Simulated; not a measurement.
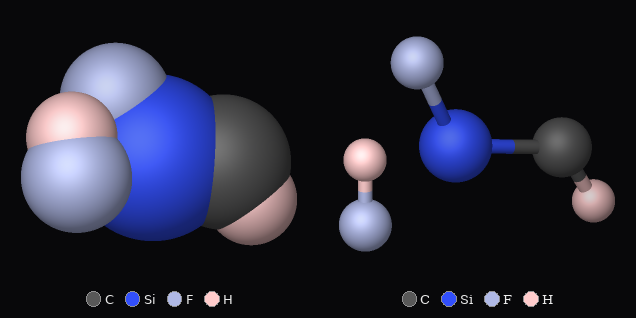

Two views of one molecule.

Computed geometry: PBE-D4/def2-SVP optimisation. No frequency run is at hand to confirm it as a minimum.

> Count the atoms of each element.

CH₂F₂Si, 6 atoms: 1 carbon, 2 hydrogen, 2 fluorine and 1 silicon. Judged by distances it falls into 2 fragments: CHFSi, HF.

> Which point group does it belong to?

C1.

> How many bonds of each kind are drawn?

1 C–Si, 1 F–Si, 1 C–H, 1 F–H. Sticks follow a distance rule.

> How many sets of symmetry-equivalent atoms are there?

6: 1 C, 1 Si, 1 F, 1 F, 1 H, 1 H.

Cost: the calculation behind this (6 atoms in its input) needed 24 s of wall time on 2 threads of Arm Neoverse V2. The host was shared, so the time is rough. The program was a development build.
